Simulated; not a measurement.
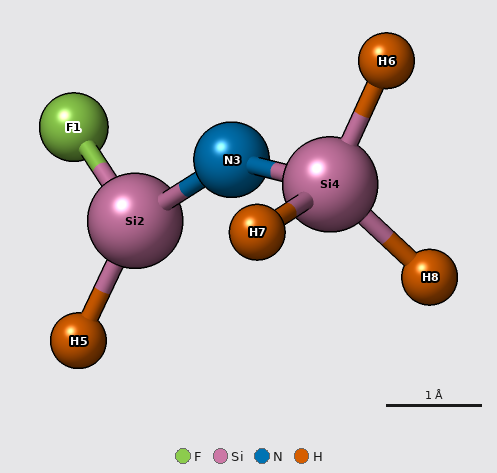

**Figure 1.** The starting structure (ball-and-stick view, seen at a tilt; atoms are numbered from 1 in the order of the input). Bond lengths as drawn: F–Si 1.60 Å, H–Si 1.44 to 1.47 Å and N–Si 1.61 to 1.73 Å.

**Run report: Si2NH4F, geometry relaxation**

- system: Si2NH4F, SMILES F[SiH]=N[SiH3]
- method: RKS BHLYP-D4/def2-SVP

It belongs to a series of runs on one base structure; here: start relaxed.

**Input**
```yaml
crystal:
  periodic: [false, false, false]
  atoms:
    - { symbol: F, position_ang: [-2.24002, -1.43343, 1.51445] }
    - { symbol: Si, position_ang: [-0.73165, -0.98954, 1.20507] }
    - { symbol: "N", position_ang: [-0.49374, -0.02721, -0.05807] }
    - { symbol: Si, position_ang: [0.6413, 0.84444, -1.02448] }
    - { symbol: H, position_ang: [-0.01523, -1.66472, 2.26213] }
    - { symbol: H, position_ang: [-0.13782, 1.48076, -2.08736] }
    - { symbol: H, position_ang: [1.33478, 1.85752, -0.2167] }
    - { symbol: H, position_ang: [1.64238, -0.06782, -1.59504] }
basis:
  gaussian: { orbitals: def2-SVP }
hamiltonian:
  xc: bhlyp
  dispersion: d4
relax:
  f_tol: 0.02
  max_steps: 40
scf:
  lower_state_search: "off"
```

Hardware: 1 CPU thread, shared host.

Launch command:
```bash
dft run input.yaml --threads 1 --pin off --max-ram 2048MiB --backend cpu --events-out ev --progress --plain --runs-dir out
```

**Output**
```
Error: YAML parse error: error: line 15 column 7: hamiltonian.xc: unknown variant `bhlyp`, expected one of `lda`, `lda-pw`, `pw92`, `pbe`, `pbesol`, `rpbe`, `revpbe`, `blyp`, `pbe0`, `revpbe0`, `b3lyp`, `b3lyp5`, `hse06`, `wpbeh`, `hiss`, `lc_wpbe`, `cam_b3lyp`, `hf`, `r2scan`, `r2scanh`, `r2scan0`, `r2scan50`
  --> <input>:15:7
   |
13 |   gaussian: { orbitals: def2-SVP }
14 | hamiltonian:
15 |   xc: bhlyp
   |       ^ hamiltonian.xc: unknown variant `bhlyp`, expected one of `lda`, `lda-pw`, `pw92`, `pbe`, `pbesol`, `rpbe`, `revpbe`, `blyp`, `pbe0`, `revpbe0`, `b3lyp`, `b3lyp5`, `hse06`, `wpbeh`, `hiss`, `lc_wpbe`, `cam_b3lyp`, `hf`, `r2scan`, `r2scanh`, `r2scan0`, `r2scan50`
16 |   dispersion: d4
17 | relax:
   |
```

**Outcome**

- outcome: refused by the program

**What went wrong**

The program refused the input: “YAML parse error: error: line 15 column 7: hamiltonian.xc: unknown variant `bhlyp`, expected one of `lda`, `lda-pw`, `pw92`, `pbe`, `pbesol`, `rpbe`, `revpbe`, `blyp`, `pbe0`, `revpbe0`, `b3lyp`, `b3lyp5`, `hse06`, `wpbeh`, `hiss`, `lc_wpbe`, `cam_b3lyp`, `hf`, `r2scan`, `r2scanh`, `r2scan0`, `r2scan50` --> …”

Cost: the BHLYP-D4/def2-SVP relaxation behind this (8 atoms in its input) lasted 0.5 s of wall time on one thread (processor not recorded). The program was a development build.
